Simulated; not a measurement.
**Run report: Be2BH3, geometry relaxation (part 1 of 2)**

Be2BH3 (I-4m2, 6 atoms in the cell), computed with DFT, PBE, plane waves, PAW, no spin polarisation.

The structure was made by a generator, so it may or may not be a known phase.

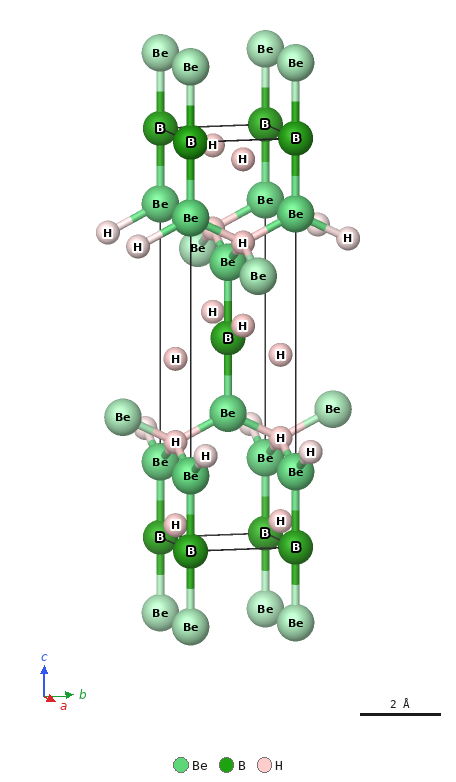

The starting structure (ball-and-stick view of the cell 2 times as large as that of the calculation, set on its symmetry axes, seen slightly off an axis; neighbours outside the cell are drawn fainter). An atom can appear more than once, as a periodic image.

### Summary

```json
{"quantity": "outcome", "value": "converged"}
{"quantity": "space group (tolerance 0.01 Å)", "value": "I-4m2 (119)"}
{"quantity": "electrons treated", "value": "10"}
{"quantity": "free energy", "value": "−386.2551 eV"}
{"quantity": "Fermi energy", "value": "5.204 eV"}
{"quantity": "gap on the k-point mesh", "value": "none (metallic)"}
{"quantity": "pressure", "value": "0.00 GPa"}
{"quantity": "final volume", "value": "39.12 Å³"}
{"quantity": "largest force (length of the vector) at the end", "value": "0.008 eV/Å"}
{"quantity": "final cell", "value": "a = 5.516 Å, b = 5.516 Å, c = 5.516 Å, α = 151.10°, β = 151.10°, γ = 41.34°"}
{"quantity": "hardware", "value": "1 thread of AMD EPYC (Zen 3), 16 GiB of memory available, shared host"}
{"quantity": "wall time", "value": "1.9 min"}
{"quantity": "peak memory", "value": "0.58 GiB"}
```

Settings chosen away from the usual ones: scf.eigensolver.kind set to davidson; scf.algorithm set to density_mixing; basis.xc_grid set to 4.

### Input file
```yaml
crystal:
  lattice:
    - [-1.3684579372, 1.3684579372, 5.167103121]
    - [1.3684579372, -1.3684579372, 5.167103121]
    - [1.3684579372, 1.3684579372, -5.167103121]
  atoms:
    - { symbol: Be, position: [0.8154101473, 0.8154101473, 0.0] }
    - { symbol: Be, position: [0.1845898527, 0.1845898527, 0.0] }
    - { symbol: B, position: [0.0, 0.0, 0.0] }
    - { symbol: H, position: [0.4534775059, 0.9534775059, 0.5] }
    - { symbol: H, position: [0.0465224941, 0.5465224941, 0.5] }
    - { symbol: H, position: [0.25, 0.75, 0.5] }
basis:
  ecutwfc: 420
  xc_grid: 4
kpoints:
  mp_grid: { grid: [20, 20, 20] }
hamiltonian:
  xc: pbe
scf:
  occupations: { method: gaussian, width: 0.1 }
  eigensolver: { kind: davidson }
  algorithm: density_mixing
output:
  forces: true
  eigenvalues: true
  stress: true
relax:
  adjacent_minimum: "off"
  f_tol: 0.01
  max_steps: 80
  cell: { stress_tol: 0.05 }
```

Launch command:
```bash
dft run input.yaml --threads 1 --pin off --max-ram 2560MiB --backend cpu --events-out ev --progress --plain --runs-dir out
```

### What the program printed
```
basis.fft_grid_basis auto: the FFT boxes are laid along the combinations [[1, 0, 1], [0, 1, 1], [0, 0, 1]] of the cell's own vectors, 2.737, 2.737 and 5.518 Å long. The dense box has 20×20×40 points. Along the cell's own vectors, as sized, it would have 40×40×40, 4.00 times as many. Of the 8 symmetry operations that the crystal satisfies within crystal.symmetry.tolerance (time reversal apart; of a slab, those that keep its plane) the dense box along the cell's own vectors carries 8, and the one as laid loses 6 of those. basis.fft_grid_basis: typed keeps the cell's own vectors: state it where this run's energies or levels are differenced outside the engine with another run's, or held beside a run that keeps those vectors.
Engine: dft, x86_64-unknown-linux-gnu
Pseudopotentials: kind: paw
Pseudopotential: Be, paw, valence charge 2, recommended cutoff 420 eV (normal), Be.paw
Pseudopotential: B, paw, valence charge 3, recommended cutoff 420 eV (normal), B.paw
Pseudopotential: H, paw, valence charge 1, recommended cutoff 420 eV (normal), H.paw
Functional definition: PBE
  parameter kappa = 0.804
  parameter beta = 0.06672455060314922
  exchange = pbe_x(kappa = kappa, mu = beta*pi^2/3)
  correlation = pbe_c(beta = beta)
Crystal: 6 atoms, lattice volume = 38.705 Å³
Basis set: ecut = 420 eV, 781 PW (Γ), FFT grids on a1+a3, a2+a3, a3, exchange–correlation on 80×80×160 points (64 copies of the dense FFT grid, shifted against one another)
Bands: 11, of which v1, the nominal top of the filled ones, is band 5 counted from 1 (4 counted from 0)
Symmetry: 8 space group operations
Space group: I-4m2 (ITA 119), of the structure as read, at distance tolerance 3.4e-5 Å
k-points: 641 of 8000 (time reversal used)
Non-local potential: Be, projectors of the file, l = 0: 2, l = 1: 2, l = 2: 1
Non-local potential: B, projectors of the file, l = 0: 2, l = 1: 2, l = 2: 1
Non-local potential: H, projectors of the file, l = 0: 2, l = 1: 1
PAW form: soft (Blöchl's): semilocal exchange-correlation on the pseudo side does not see the compensation charge
PAW one-centre angular grid: Be, 110 points (default); XC on 64 Gauss nodes
PAW one-centre angular grid: B, 110 points (default); XC on 64 Gauss nodes
PAW one-centre angular grid: H, 110 points (default); XC on 64 Gauss nodes
Initial density: superposition of atomic densities (neutral atoms: chi_scale 0, normalization atom), corrected by the library's trained network
Initial wavefunctions: pseudopotential atomic-orbital guess
Functional: x = pbe(κ = 0.804, μ = 0.2195149727645171), c = pbe(β = 0.06672455060314922)
SCF iter   1: F=—  HF=-386.269288 eV  |F-HF|=—  |Δ(HF+E_count)|=         —  Δρ=7.61e-3  dr2=6.80e-2  ethr=1.77e-3  ⟨swp⟩=8.4  Hψ=38841  notcnv=0
preconditioner: auto → none  [metal: Δε(μ)=0.013 eV  Ē_g=11.646 eV  σ=0.100 eV  W_gap=0.07  n_scr=2 (ndim 8)  ℏωp=18.9 eV  f_vac=0.000  D(μ)=0.27/eV (n_scr^D=0)  sad-step TF]
SCF iter   2: F=—  HF=-386.256935 eV  |F-HF|=—  |Δ(HF+E_count)|=   1.24e-2  Δρ=4.04e-3  dr2=2.25e-2  ethr=6.80e-4  ⟨swp⟩=2.5  Hψ=11357  notcnv=0  defer=103
SCF iter   3: F=—  HF=-386.252440 eV  |F-HF|=—  |Δ(HF+E_count)|=   4.50e-3  Δρ=1.43e-3  dr2=2.51e-3  ethr=2.25e-4  ⟨swp⟩=3.4  Hψ=16645  notcnv=0  defer=63
iter 4 solved again at ethr=4.17e-7 eV; its pass at ethr=2.51e-5 eV (dr2=4.17e-5 eV) is discarded
SCF iter   4: F=—  HF=-386.251886 eV  |F-HF|=—  |Δ(HF+E_count)|=   5.54e-4  Δρ=2.59e-4  dr2=4.65e-5  ethr=4.17e-7  ⟨swp⟩=2.9  Hψ=22261  notcnv=0  defer=2
SCF iter   5: F=—  HF=-386.251881 eV  |F-HF|=—  |Δ(HF+E_count)|=   4.83e-6  Δρ=6.25e-5  dr2=2.83e-6  ethr=4.17e-7  ⟨swp⟩=2.0  Hψ=10247  notcnv=0  defer=2
SCF iter   6: F=-386.251881 eV  HF=-386.251881 eV  |F-HF|=1.18e-8  |Δ(HF+E_count)|=   1.89e-7  Δρ=9.32e-6  dr2=3.03e-8  ethr=2.83e-8  ⟨swp⟩=2.8  Hψ=10997  notcnv=0  defer=1
the search or the solves at the SCF's close may have found levels that the self-consistency loop had missed (the run counts none). By its estimate they hold under 1e-12 electrons; where the run keeps them, the occupations were computed again with them
SCF 1 converged in 6 iterations: F = -386.251881 eV  dr2 = 3.03e-8
  Residual-converged pass: ⟨swp⟩=3.6  Hψ=13913  notcnv=0  max |occ|·‖R‖ = 6.7e-6 eV (tolerance 6.7e-6 eV)  dr2=2.99e-8  dr2_onsite=1.72e-9  max |Δocc| = 7.3e-9
  greatest PAW one-centre occupation: 0.546 electrons in one spin orbital (limit 2), on the B atom at site 2 (counted from 0), in its partial waves of l = 0
relax step   1: F+E_penalty+E_count = -386.25188098 eV  Δ(F+E_penalty+E_count) = +0.000e0 eV  max|allowed force component| = 9.127e-2 eV/Å  Δτ_max = 0.0000 Å  P = +0.960 GPa  Ω = 38.705 Å³  (6 SCF iters, dr2 threshold 1.00e-7 eV, accepted)
Crystal: 6 atoms, lattice volume = 38.948 Å³
Initial density: handed on by an earlier stage of this run
Initial wavefunctions: those handed on with the density
iter 1 solved again at ethr=3.21e-6 eV; its pass at ethr=1.00e-1 eV (dr2=3.21e-4 eV) is discarded
SCF iter   1: F=—  HF=-386.254189 eV  |F-HF|=—  |Δ(HF+E_count)|=         —  Δρ=9.51e-4  dr2=3.49e-4  ethr=3.21e-6  ⟨swp⟩=5.5  Hψ=39707  notcnv=0
preconditioner: auto → none  [metal: Δε(μ)=0.004 eV  Ē_g=11.561 eV  σ=0.100 eV  W_gap=0.02  n_scr=2 (ndim 8)  ℏωp=18.8 eV  f_vac=0.000  D(μ)=0.50/eV (n_scr^D=2)]
SCF iter   2: F=—  HF=-386.254103 eV  |F-HF|=—  |Δ(HF+E_count)|=   8.59e-5  Δρ=4.07e-4  dr2=6.38e-5  ethr=3.21e-6  ⟨swp⟩=2.0  Hψ=10247  notcnv=0
SCF iter   3: F=—  HF=-386.254108 eV  |F-HF|=—  |Δ(HF+E_count)|=   4.93e-6  Δρ=1.99e-4  dr2=6.15e-5  ethr=6.38e-7  ⟨swp⟩=3.0  Hψ=11910  notcnv=0
iter 4 solved again at ethr=6.37e-9 eV; its pass at ethr=6.15e-7 eV (dr2=6.37e-7 eV) is discarded
SCF iter   4: F=—  HF=-386.254094 eV  |F-HF|=—  |Δ(HF+E_count)|=   1.47e-5  Δρ=4.35e-5  dr2=6.32e-7  ethr=6.37e-9  ⟨swp⟩=3.2  Hψ=22505  notcnv=0
SCF iter   5: F=-386.254094 eV  HF=-386.254094 eV  |F-HF|=1.19e-10  |Δ(HF+E_count)|=   1.96e-7  Δρ=5.20e-6  dr2=7.91e-9  ethr=6.32e-9  ⟨swp⟩=2.2  Hψ=10352  notcnv=0
SCF 2 converged in 5 iterations: F = -386.254094 eV  dr2 = 7.91e-9
  Residual-converged pass: ⟨swp⟩=3.0  Hψ=12923  notcnv=0  max |occ|·‖R‖ = 1.6e-5 eV (tolerance 1.6e-5 eV)  dr2=9.20e-9  dr2_onsite=1.33e-10  max |Δocc| = 1.2e-9
relax step   2: F+E_penalty+E_count = -386.25409378 eV  Δ(F+E_penalty+E_count) = -2.213e-3 eV  max|allowed force component| = 6.022e-2 eV/Å  Δτ_max = 0.0020 Å  P = +0.431 GPa  Ω = 38.948 Å³  energy of the carried Pulay correction = -3.705e-4 eV  (5 SCF iters, dr2 threshold 6.00e-7 eV, accepted)
Crystal: 6 atoms, lattice volume = 39.124 Å³
Basis set: ecut = 420 eV, 797 PW (Γ), FFT grids on a1+a3, a2+a3, a3, exchange–correlation on 80×80×160 points (64 copies of the dense FFT grid, shifted against one another)
iter 1 solved again at ethr=2.03e-6 eV; its pass at ethr=1.00e-1 eV (dr2=2.03e-4 eV) is discarded
SCF iter   1: F=—  HF=-386.254524 eV  |F-HF|=—  |Δ(HF+E_count)|=         —  Δρ=6.38e-4  dr2=2.55e-4  ethr=2.03e-6  ⟨swp⟩=5.3  Hψ=37949  notcnv=0
preconditioner: auto → none  [metal: Δε(μ)=0.004 eV  Ē_g=11.528 eV  σ=0.100 eV  W_gap=0.02  n_scr=2 (ndim 8)  ℏωp=18.8 eV  f_vac=0.000  D(μ)=0.43/eV (n_scr^D=2)]
SCF iter   2: F=—  HF=-386.254476 eV  |F-HF|=—  |Δ(HF+E_count)|=   4.86e-5  Δρ=3.39e-4  dr2=9.50e-5  ethr=2.03e-6  ⟨swp⟩=2.9  Hψ=11273  notcnv=0
SCF iter   3: F=—  HF=-386.254456 eV  |F-HF|=—  |Δ(HF+E_count)|=   2.02e-5  Δρ=1.58e-4  dr2=1.20e-5  ethr=9.50e-7  ⟨swp⟩=2.7  Hψ=10823  notcnv=0
SCF iter   4: F=—  HF=-386.254454 eV  |F-HF|=—  |Δ(HF+E_count)|=   2.06e-6  Δρ=5.47e-5  dr2=1.24e-6  ethr=1.20e-7  ⟨swp⟩=2.0  Hψ=10237  notcnv=0
iter 5 solved again at ethr=1.85e-10 eV; its pass at ethr=1.24e-8 eV (dr2=1.85e-8 eV) is discarded
SCF iter   5: F=-386.254454 eV  HF=-386.254454 eV  |F-HF|=1.46e-9  |Δ(HF+E_count)|=   1.25e-7  Δρ=6.62e-6  dr2=1.72e-8  ethr=1.85e-10  ⟨swp⟩=3.3  Hψ=22072  notcnv=0
SCF 3 converged in 5 iterations: F = -386.254454 eV  dr2 = 1.72e-8
  Residual-converged pass: ⟨swp⟩=2.0  Hψ=9697  notcnv=0  max |occ|·‖R‖ = 1.6e-5 eV (tolerance 1.6e-5 eV)  dr2=1.71e-8  dr2_onsite=7.48e-10  max |Δocc| = 2.0e-10
relax step   3: F+E_penalty+E_count = -386.25445356 eV  Δ(F+E_penalty+E_count) = -3.598e-4 eV  max|allowed force component| = 7.768e-3 eV/Å  Δτ_max = 0.0044 Å  P = -0.015 GPa  Ω = 39.124 Å³  energy of the carried Pulay correction = -6.374e-4 eV  (5 SCF iters, dr2 threshold 6.00e-7 eV, accepted)
Initial wavefunctions: pseudopotential atomic-orbital guess (no wavefunctions were taken with the density)
iter 1 solved again at ethr=3.47e-8 eV; its pass at ethr=1.00e-1 eV (dr2=3.47e-6 eV) is discarded
SCF iter   1: F=—  HF=-386.255102 eV  |F-HF|=—  |Δ(HF+E_count)|=         —  Δρ=7.56e-5  dr2=1.16e-7  ethr=3.47e-8  ⟨swp⟩=11.5  Hψ=74178  notcnv=9
preconditioner: auto → none  [metal: Δε(μ)=0.004 eV  Ē_g=11.526 eV  σ=0.100 eV  W_gap=0.02  n_scr=2 (ndim 8)  ℏωp=18.8 eV  f_vac=0.000  D(μ)=0.46/eV (n_scr^D=2)]
SCF iter   2: F=—  HF=-386.255113 eV  |F-HF|=—  |Δ(HF+E_count)|=   1.01e-5  Δρ=3.81e-5  dr2=3.16e-8  ethr=1.16e-9  ⟨swp⟩=2.0  Hψ=10269  notcnv=0
SCF iter   3: F=—  HF=-386.255116 eV  |F-HF|=—  |Δ(HF+E_count)|=   3.33e-6  Δρ=6.72e-6  dr2=3.70e-8  ethr=3.16e-10  ⟨swp⟩=3.0  Hψ=13358  notcnv=0
iter 4 solved again at ethr=1.21e-12 eV; its pass at ethr=3.16e-10 eV (dr2=1.21e-10 eV) is discarded
SCF iter   4: F=—  HF=-386.255116 eV  |F-HF|=—  |Δ(HF+E_count)|=   4.14e-8  Δρ=6.99e-7  dr2=1.26e-10  ethr=1.21e-12  ⟨swp⟩=3.6  Hψ=23707  notcnv=0
SCF iter   5: F=-386.255116 eV  HF=-386.255116 eV  |F-HF|=1.99e-11  |Δ(HF+E_count)|=   8.57e-8  Δρ=1.15e-7  dr2=2.24e-12  ethr=1.21e-12  ⟨swp⟩=3.0  Hψ=13423  notcnv=0
SCF 4 converged in 5 iterations: F = -386.255116 eV  dr2 = 2.24e-12
  Residual-converged pass: ⟨swp⟩=2.8  Hψ=11290  notcnv=0  max |occ|·‖R‖ = 1.6e-7 eV (tolerance 1.6e-7 eV)  dr2=2.44e-12  dr2_onsite=2.20e-14  max |Δocc| = 3.9e-13
relax step   4: F+E_penalty+E_count = -386.25511586 eV  Δ(F+E_penalty+E_count) = -6.623e-4 eV  max|allowed force component| = 7.680e-3 eV/Å  Δτ_max = 0.0000 Å  P = +0.001 GPa  Ω = 39.124 Å³  stress off target by 1.88e-2 GPa  SCF on the basis re-selected at this cell (its energy is not comparable with the rows above)  (5 SCF iters)
```
